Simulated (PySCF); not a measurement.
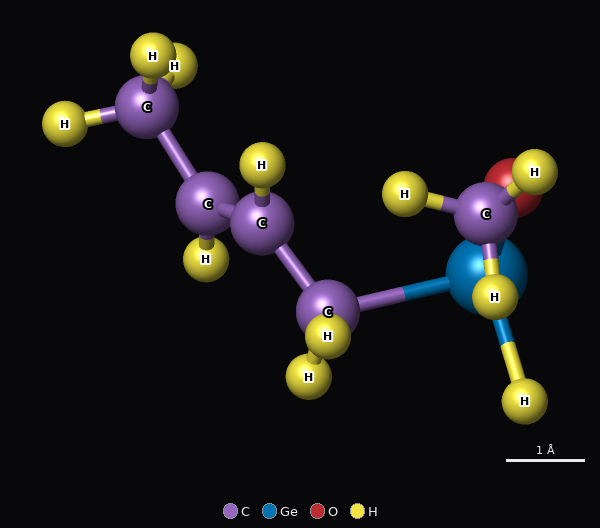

The structure (ball-and-stick view, seen at a tilt). Sticks mark near contacts. Bond lengths as drawn: C–C 1.34 to 1.50 Å, C–Ge 2.16 Å, C–H 1.08 to 1.10 Å, C–O 1.38 Å, Ge–H 1.92 Å and Ge–O 1.90 Å.

NMR shielding calculation, with input and output: C5H11GeO (charge −1)

System: C5H11GeO, charge −1.
Method: GIAO PBE0/pcSseg-1 NMR shielding, non-relativistic, gas phase (PySCF 2.14.0).

The geometry comes from this level: GFN2-xTB. Figures and captions count atoms from 1; the log counts them from 0 in places.

The program's output:
```
coarse grid: 65688 points
cycle   1  E = -2348.3449378249  dE = -2.731e-01  |g| = 1.145e+00  |ddm| = 3.737e+00
cycle   2  E = -2347.9678493106  dE =  3.771e-01  |g| = 1.743e+00  |ddm| = 2.535e+00
cycle   3  E = -2348.5136806292  dE = -5.458e-01  |g| = 3.470e-01  |ddm| = 1.963e+00
cycle   4  E = -2348.5353392127  dE = -2.166e-02  |g| = 9.097e-02  |ddm| = 3.252e-01
cycle   5  E = -2348.5367449641  dE = -1.406e-03  |g| = 2.844e-02  |ddm| = 1.333e-01
cycle   6  E = -2348.5369647457  dE = -2.198e-04  |g| = 7.740e-03  |ddm| = 4.404e-02
cycle   7  E = -2348.5369775038  dE = -1.276e-05  |g| = 3.134e-03  |ddm| = 9.531e-03
cycle   8  E = -2348.5369801228  dE = -2.619e-06  |g| = 5.599e-04  |ddm| = 3.641e-03
final grid: 139384 points
cycle   9  E = -2348.5369635300  dE = -8.465e-08  |g| = 7.627e-04  |ddm| = 2.968e-03
cycle  10  E = -2348.5369633631  dE =  1.669e-07  |g| = 1.139e-03  |ddm| = 1.494e-03
cycle  11  E = -2348.5369636598  dE = -2.967e-07  |g| = 1.595e-04  |ddm| = 9.595e-04
cycle  12  E = -2348.5369636657  dE = -5.960e-09  |g| = 8.421e-06  |ddm| = 1.356e-04
cycle  13  E = -2348.5369636657  dE = -1.546e-11  |g| = 6.389e-06  |ddm| = 1.960e-05
```

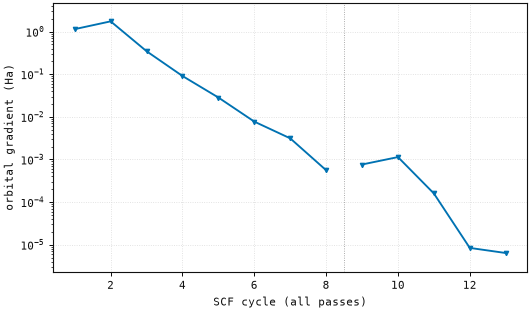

Convergence of the self-consistent field: orbital gradient against the SCF cycle. The dotted line marks the change from a coarse to the final integration grid. The first 8 cycles use a coarse grid, the final grid takes over at cycle 9, and the field converges after 13 cycles in all.

```
converged SCF energy = -2348.5369636657

GIAO shielding tensors (ppm)
atom      isotropic    diamagn.    paramagn.     s11        s22        s33       span
  0 C      163.478     246.395     -82.917    151.451    152.355    186.627     35.175
  1 C       79.525     255.318    -175.793    -17.345    108.353    147.567    164.912
  2 C       34.113     255.548    -221.436    -90.163     48.736    143.765    233.928
  3 C      151.451     249.004     -97.553    117.100    154.368    182.885     65.785
  4 Ge    1233.550    2753.502   -1519.952    904.143   1257.000   1539.506    635.363
  5 O      305.164     402.103     -96.940    224.006    329.996    361.489    137.483
  6 C      120.965     242.345    -121.380     77.634    103.266    181.997    104.363
  7 H       30.151      30.512      -0.361     26.983     29.845     33.626      6.643
  8 H       29.978      27.750       2.227     25.696     27.980     36.257     10.561
  9 H       29.811      28.518       1.294     25.590     28.028     35.815     10.224
 10 H       27.005      34.119      -7.115     24.387     25.939     30.688      6.301
 11 H       25.283      34.665      -9.382     21.225     24.298     30.326      9.102
 12 H       30.826      33.173      -2.348     26.295     30.832     35.350      9.055
 13 H       28.305      33.105      -4.801     24.454     29.155     31.304      6.851
 14 H       24.578      27.223      -2.645     21.043     22.843     29.849      8.806
 15 H       27.476      28.391      -0.915     22.919     24.670     34.838     11.919
 16 H       27.427      31.884      -4.458     23.466     25.448     33.367      9.902
 17 H       28.000      29.995      -1.995     25.327     25.594     33.080      7.752
```

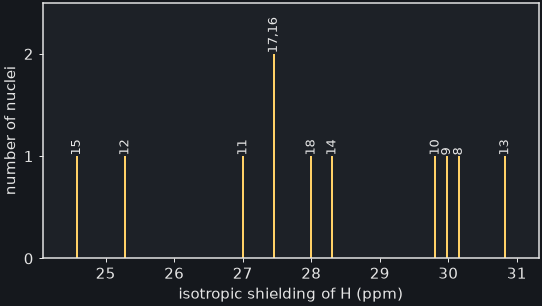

Isotropic shieldings of the hydrogen nuclei in this fixed geometry, labelled by atom number; shielding grows to the right, so chemical shift grows to the left. The least shielded is H15 (24.6 ppm), the most shielded H13 (30.8 ppm).

This output came from the following input.

The input:
```
{"job": {"kind": "nmr", "xc": "PBE0", "basis": "pcSseg-1", "pop": false}, "charge": -1, "multiplicity": 1}
C     -3.033019     1.048043    -0.543234
C     -2.116417     0.146607     0.228435
C     -0.789189     0.289895     0.293825
C      0.145284    -0.607204     0.942174
Ge     1.000971    -1.979125    -0.491586
O      2.125382    -0.750741    -1.409498
C      2.938213     0.144274    -0.753350
H     -2.465788     1.836986    -1.035589
H     -3.775559     1.516966     0.111565
H     -3.581351     0.492971    -1.310463
H     -2.596847    -0.675932     0.746813
H     -0.342957     1.120316    -0.249036
H     -0.330430    -1.233409     1.697977
H      0.994396    -0.086145     1.377763
H      2.282272    -2.472083     0.851467
H      3.769915     0.440602    -1.415284
H      2.399325     1.062184    -0.468445
H      3.367039    -0.287886     0.159620
```

The first line tells a small driver script what to run in PySCF; the rest is the geometry in Å.

Launched with:
```bash
OMP_NUM_THREADS=1 python <driver script> task.json out
```

Results in brief:

- outcome: converged
- total energy: −2348.536964 hartree
- HOMO: −0.79 eV
- LUMO: 4.47 eV
- isotropic shielding, C: 34.1 to 163.5 ppm
- isotropic shielding, Ge: 1233.5 ppm
- isotropic shielding, O: 305.2 ppm
- isotropic shielding, H: 24.6 to 30.8 ppm
- hardware: 1 CPU thread, shared host
- wall time: 52 s
- peak memory: 0.84 GiB

Remarks:

Spin–orbit coupling is left out, which matters for the heavy atoms.

Hardware used: one thread of AMD EPYC. The machine was shared with other jobs.
